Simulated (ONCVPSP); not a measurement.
**Cd: generating and testing an ONCV potential**

Do these settings give a usable potential? It is generated, then checked for transferability, scattering, ghosts and hardness.

Method: ONCVPSP 4.0.1, Wu-Cohen, scalar-relativistic.

## 1. Starting point

Typed settings, in words:

```
element                 : cadmium (Cd, Z = 48)
type                    : optimised norm-conserving Vanderbilt (ONCV)
frozen core             : [Ar] 3d10
valence charge          : 20
reference configuration : 4s2 4p6 4d10 5s1 (charge +1)
partial waves           : 4s+5s: rc 1.30 bohr, ncon 5, nbas 10, qcut 10.2 1/bohr, 2 projectors; 4p: rc 1.00 bohr, ncon 4, nbas 7, qcut 7 1/bohr, 2 projectors, debl 3.1 Ha; 4d: rc 1.30 bohr, ncon 4, nbas 8, qcut 8.5 1/bohr, 1 projector; f scattering state at 0.33 Ha: rc 1.25 bohr, ncon 4, nbas 8, qcut 10.3 1/bohr, 1 projector
local potential         : polynomial inside 0.75 bohr (lpopt 5, dvloc0 0 Ha)
core correction         : not asked for
```

## 2. Generating the potential

Contents of Cd.dat:

```
# ATOM AND REFERENCE CONFIGURATION
# atsym  z   nc   nv     iexc    psfile
  Cd 48.00    6    4  -118130      upf
#
#   n    l    f
    1    0    2.00
    2    0    2.00
    2    1    6.00
    3    0    2.00
    3    1    6.00
    3    2   10.00
    4    0    2.00
    4    1    6.00
    4    2   10.00
    5    0    1.00
#
# PSEUDOPOTENTIAL AND OPTIMIZATION
# lmax
    3
#
#   l,   rc,      ep,       ncon, nbas, qcut
    0    1.30    0.00    5   10   10.20
    1    1.00    0.00    4    7    7.00
    2    1.30    0.00    4    8    8.50
    3    1.25    0.33    4    8   10.30
#
# LOCAL POTENTIAL
# lloc, lpopt,  rc(5),   dvloc0
    4    5    0.75    0.00
#
# VANDERBILT-KLEINMAN-BYLANDER PROJECTORs
# l, nproj, debl
    0    2    3.60
    1    2    3.10
    2    1    2.00
    3    1    1.50
#
# MODEL CORE CHARGE
# icmod, fcfact, rcfact
    0    0.00    0.00
#
# LOG DERIVATIVE ANALYSIS
# epsh1, epsh2, depsh
   -6.00    5.00    0.04
#
# OUTPUT GRID
# rlmax, drl
    6.00    0.01
#
# TEST CONFIGURATIONS
# ncnf
    4
# nvcnf
#   n    l    f
    4
    4    0    2.00
    4    1    6.00
    4    2   10.00
    5    0    2.00
#
    4
    4    0    2.00
    4    1    6.00
    4    2   10.00
    5    0    0.00
#
    4
    4    0    2.00
    4    1    6.00
    4    2    9.00
    5    0    0.00
#
    5
    4    0    2.00
    4    1    6.00
    4    2   10.00
    5    0    0.00
    5    1    2.00
#
```

Started as:

```console
$ oncvpsp.x < Cd.dat > Cd.out
```

The output, Cd.out (without the consistency checks and plot data):

```text
ONCVPSP  (Optimized Norm-Conservinng Vanderbilt PSeudopotential)
scalar-relativistic version 4.0.1

#   n    l    f        energy (Ha)
    1    0    2.00    -9.7499374E+02
    2    0    2.00    -1.4502207E+02
    2    1    6.00    -1.3018783E+02
    3    0    2.00    -2.7285584E+01
    3    1    6.00    -2.2418593E+01
    3    2   10.00    -1.4791765E+01
    4    0    2.00    -4.2160384E+00
    4    1    6.00    -2.7858700E+00
    4    2   10.00    -7.5459629E-01
    5    0    1.00    -4.8053065E-01

Reference configufation results
  iterations    24
  all-electron total energy (Ha)   -5.59359458D+03

Begin loop to  construct optimized pseudo wave functions
and semi-local pseudopoentials for all angular momenta

Calculating optimized projector #   1

 for l=   0

    Fraction of norm inside rc  0.911362
    Optimizing pswf for qcut=  10.19 a_B^-1,  ecut=  51.92 Ha
    Residual kinetic energy error=  9.66D-06 Ha

    Energy error per electron        Cutoff
         Ha          eV             Ha
         0.01000     0.27211       32.59
         0.00100     0.02721       40.27
         0.00010     0.00272       45.92
         0.00001     0.00027       53.56

Calculating optimized projector #   2

 for l=   0

    Fraction of norm inside rc  0.048316
    Optimizing pswf for qcut=  10.19 a_B^-1,  ecut=  51.92 Ha
    Residual kinetic energy error=  3.09D-06 Ha

    Energy error per electron        Cutoff
         Ha          eV             Ha
         0.01000     0.27211       26.31
         0.00100     0.02721       36.19
         0.00010     0.00272       43.28
         0.00001     0.00027       48.93

   Wellstate for l =  1  n =  6
     eigenvalue =   0.3141
     asymptotic potential =   0.8141
     half-point radius =  5.8270

Calculating optimized projector #   1

 for l=   1

    Fraction of norm inside rc  0.589628
    Optimizing pswf for qcut=   6.98 a_B^-1,  ecut=  24.39 Ha
    Residual kinetic energy error=  2.50D-02 Ha

    Energy error per electron        Cutoff
         Ha          eV             Ha
         0.01000     0.27211       54.34
         0.00100     0.02721      132.32
         0.00010     0.00272      155.41
         0.00001     0.00027      214.22

Calculating optimized projector #   2

 for l=   1

    Fraction of norm inside rc  0.022056
    Optimizing pswf for qcut=   6.98 a_B^-1,  ecut=  24.39 Ha
    Residual kinetic energy error=  1.83D-03 Ha

    Energy error per electron        Cutoff
         Ha          eV             Ha
         0.01000     0.27211       11.57
         0.00100     0.02721       30.61
         0.00010     0.00272      106.96
         0.00001     0.00027      196.51

Calculating optimized projector #   1

 for l=   2

    Fraction of norm inside rc  0.598247
    Optimizing pswf for qcut=   8.49 a_B^-1,  ecut=  36.01 Ha
    Residual kinetic energy error=  3.98D-04 Ha

    Energy error per electron        Cutoff
         Ha          eV             Ha
         0.01000     0.27211       26.80
         0.00100     0.02721       33.32
         0.00010     0.00272       72.49
         0.00001     0.00027      136.26

   Wellstate for l =  3  n =  4
     eigenvalue =   0.3300
     asymptotic potential =   0.8300
     half-point radius =  5.6951

Calculating optimized projector #   1

 for l=   3

    Fraction of norm inside rc  0.008083
    Optimizing pswf for qcut=  10.30 a_B^-1,  ecut=  53.00 Ha
    Residual kinetic energy error=  8.12D-06 Ha

    Energy error per electron        Cutoff
         Ha          eV             Ha
         0.01000     0.27211       15.08
         0.00100     0.02721       31.39
         0.00010     0.00272       42.79
         0.00001     0.00027       52.43

Construct Vanderbilt / Kleinmman-Bylander projectors

B matrix Hermiticity error, ll=   0
   1   2    5.7433E-04

  Orthonormal projector coefficients  2.6871E+01  2.7184E+00

B matrix Hermiticity error, ll=   1
   1   2   -3.2819E-04

  Orthonormal projector coefficients  2.2876E+01  7.3680E+00

Pseudoatom total energy -166.812888

Diagnostic tests using Vanderbilt-Kleinman-Bylander pseudopotentials
  1 or more projectors used as specified by nproj input data

   l    rcore       rmatch      e in        delta e   norm test  slope test

   0   1.3030676   1.3426315  -4.2160384  -0.0000100   1.0002157   1.0002104
   0   1.3030676   1.3426315  -0.4805306   0.0000068   1.0000582   1.0000750

   1   1.0015111   1.0319192  -2.7858700  -0.0000579   1.0002123   1.0002724
   1   1.0015111   1.0319192   0.3141300   0.0000023   1.0005730   1.0005730

   2   1.3030676   1.3426315  -0.7545963  -0.0000040   1.0000006   1.0000162

   3   1.2571267   1.2952958   0.3300000   0.0000621   1.0000083   1.0000083

 Testing for bound ghosts
   n   l    E NL Schr. Eq   E Basis Diag.   E Cutoff

   1   0       -4.216048       -4.216046    264.43
   2   0       -0.480524       -0.364382    264.43

   2   1       -2.785928       -2.784599    221.21

   3   2       -0.754600       -0.750186    151.89

   4   3       -0.033315        0.744748    185.35

 Testing for highly-localized positive-energy ghosts
       l    <radius>/rc     E Basis Diag.   E Cutoff

       0        0.169710        0.681662    264.43  WARNING - GHOST(+)

Test configuration 0

   n   l     f        eae           eps        diff
   1   0  2.0000 -974.99373903
   2   0  2.0000 -145.02206992
   2   1  6.0000 -130.18783067
   3   0  2.0000  -27.28558419
   3   1  6.0000  -22.41859285
   3   2 10.0000  -14.79176486
   4   0  2.0000   -4.21603845   -4.21604843   -9.98D-06
   4   1  6.0000   -2.78587002   -2.78592793   -5.79D-05
   4   2 10.0000   -0.75459629   -0.75460033   -4.03D-06
   5   0  1.0000   -0.48053065   -0.48052383    6.82D-06

    Total energies and differences
      AE_ref= -5.59359458D+03  AE_tst= -5.59359458D+03  dif=  0.00D+00
      PS_ref= -1.66812888D+02  PS_tst= -1.66812888D+02  dif= -1.71D-13
      PSP excitation error=  1.71D-13

Test configuration 1

   n   l     f        eae           eps        diff
   1   0  2.0000 -974.66769470
   2   0  2.0000 -144.69956448
   2   1  6.0000 -129.86512704
   3   0  2.0000  -26.96211011
   3   1  6.0000  -22.09512762
   3   2 10.0000  -14.46858915
   4   0  2.0000   -3.89023208   -3.89012354    1.09D-04
   4   1  6.0000   -2.45941239   -2.45940812    4.27D-06
   4   2 10.0000   -0.43081166   -0.43080993    1.73D-06
   5   0  2.0000   -0.20969540   -0.20968857    6.83D-06

    Total energies and differences
      AE_ref= -5.59359458D+03  AE_tst= -5.59393685D+03  dif= -3.42D-01
      PS_ref= -1.66812888D+02  PS_tst= -1.67155213D+02  dif= -3.42D-01
      PSP excitation error=  5.50D-05

Test configuration 2

   n   l     f        eae           eps        diff
   1   0  2.0000 -975.36548872
   2   0  2.0000 -145.38841237
   2   1  6.0000 -130.55447949
   3   0  2.0000  -27.65305466
   3   1  6.0000  -22.78604986
   3   2 10.0000  -15.15882477
   4   0  2.0000   -4.58578253   -4.58598406   -2.02D-04
   4   1  6.0000   -3.15609682   -3.15626158   -1.65D-04
   4   2 10.0000   -1.11933293   -1.11935555   -2.26D-05

    Total energies and differences
      AE_ref= -5.59359458D+03  AE_tst= -5.59296646D+03  dif=  6.28D-01
      PS_ref= -1.66812888D+02  PS_tst= -1.66184652D+02  dif=  6.28D-01
      PSP excitation error= -1.08D-04

Test configuration 3

   n   l     f        eae           eps        diff
   1   0  2.0000 -975.99999757
   2   0  2.0000 -146.02863353
   2   1  6.0000 -131.19439287
   3   0  2.0000  -28.28721426
   3   1  6.0000  -23.42022241
   3   2 10.0000  -15.79405739
   4   0  2.0000   -5.19607394   -5.19571696    3.57D-04
   4   1  6.0000   -3.75756145   -3.75732720    2.34D-04
   4   2  9.0000   -1.68433194   -1.68405335    2.79D-04

    Total energies and differences
      AE_ref= -5.59359458D+03  AE_tst= -5.59156919D+03  dif=  2.03D+00
      PS_ref= -1.66812888D+02  PS_tst= -1.64787301D+02  dif=  2.03D+00
      PSP excitation error= -1.92D-04

Test configuration 4

   n   l     f        eae           eps        diff
   1   0  2.0000 -974.80076266
   2   0  2.0000 -144.82886290
   2   1  6.0000 -129.99446528
   3   0  2.0000  -27.09324211
   3   1  6.0000  -22.22622125
   3   2 10.0000  -14.59932324
   4   0  2.0000   -4.02446227   -4.02451301   -5.07D-05
   4   1  6.0000   -2.59412540   -2.59421740   -9.20D-05
   4   2 10.0000   -0.56092964   -0.56094011   -1.05D-05
   5   1  2.0000   -0.10248258   -0.10248128    1.30D-06

    Total energies and differences
      AE_ref= -5.59359458D+03  AE_tst= -5.59357542D+03  dif=  1.92D-02
      PS_ref= -1.66812888D+02  PS_tst= -1.66793734D+02  dif=  1.92D-02
      PSP excitation error=  1.05D-05
```

Run time: 3.9 s. Hardware: 1 thread, shared host.

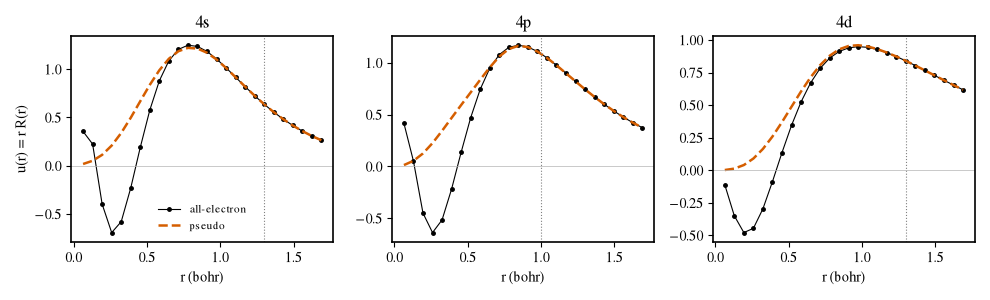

All-electron and pseudo partial waves (4s, 4p, 4d), with the matching radii dotted. The curves join 26 sampled radii, too few to resolve the innermost nodes.

## 3. The configuration tests of the same run

The tests as a table, with energies relative to 4s2 4p6 4d10 5s1.

| valence configuration | charge | ΔE all-electron (eV) | error AE − PS (meV) |
| --- | --- | --- | --- |
| 4s2 4p6 4d10 5s2 | 0 | -9.314 | +1.5 |
| 4s2 4p6 4d10 5s0 | +2 | 17.092 | -2.9 |
| 4s2 4p6 4d9 5s0 | +3 | 55.114 | -5.2 |
| 4s2 4p6 4d10 5s0 5p2 | 0 | 0.521 | +0.3 |

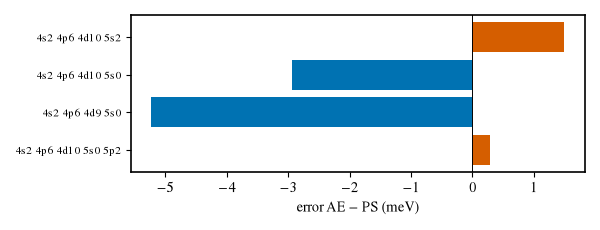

Error of the potential in each test configuration.

## 4. Does it scatter like the atom?

Taken from the files of the generation run. The phase is arctan(r·R′/R) of the radial function R, unwrapped, with energies in Ha. A pole is an energy at which the radial function vanishes at the test radius. The pseudo phase is shifted by a multiple of π to meet the all-electron one at the reference energy. Levels narrower than the energy grid can be missing from the poles. The last column is the largest difference on the grid between −0.5 and +0.5 Ha.

```tsv
channel	radius (bohr)	reference (Ha)	poles AE	poles PS	window around the reference with phases within 0.05 rad (Ha)	largest difference near zero (rad)
s	1.32	-0.48	-3.16	-3.16	below 0.6	0.001
p	1.01	-2.79	2.70	2.70	the whole range	0.000
d	1.32	-0.75	1.43	1.41	below 4.6	0.001
f	1.27	0.33	4.44	4.73	the whole range	0.000
```

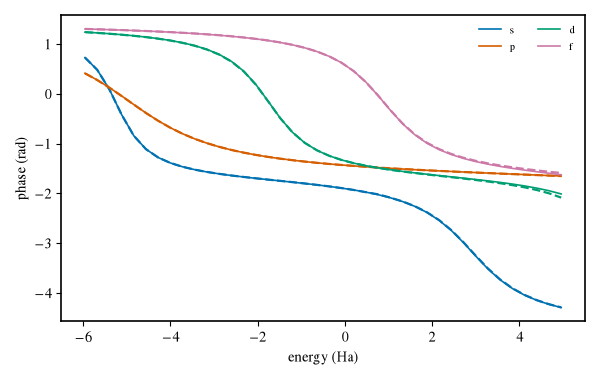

Phases by channel: all-electron solid, pseudo dashed.

## 5. Convergence and ghost test

From the same output: the cutoffs (Ha) at which the residual kinetic energy of the hardest occupied pseudo-wave falls to 1 and 0.1 mHa per electron are 132 Ha and 155 Ha.

The program's own ghost test: no bound ghost flagged; GHOST(+) flagged for s at 18.5 eV.

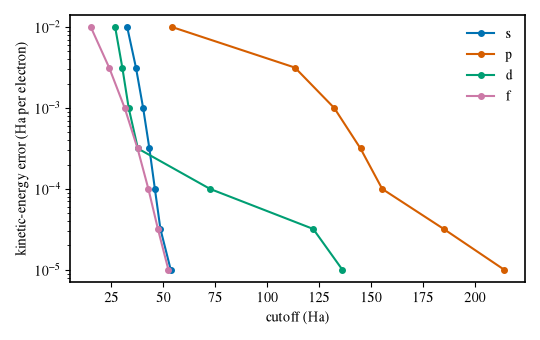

Convergence profile of the first projector's wave in each channel.

## 6. Results

```
                                                quantity                          value
  cutoffs for 1 and 0.1 mHa per electron, occupied waves              132 Ha and 155 Ha
                                            bound ghosts                     none found
                                          GHOST(+) flags                     s at 19 eV
                            largest test error (AE − PS)  -5.2 meV, for 4s2 4p6 4d9 5s0
largest phase difference near zero energy, channels read                      0.001 rad
```

**Reading.** By total energies transferability is good: the largest error is 5.2 meV on 55.1 eV, for 4s2 4p6 4d9 5s0. The potential is very hard: the looser tolerance needs 132 Ha. At the looser tolerance the 4p wave is the slowest; 4s needs 40 Ha. The program's ghost test flags no bound state. Near zero energy the phases of the channels with partial waves agree within 0.001 rad. The program also flags highly localised states, GHOST(+) (s). These are tests on the free atom; a crystal test is still owed.
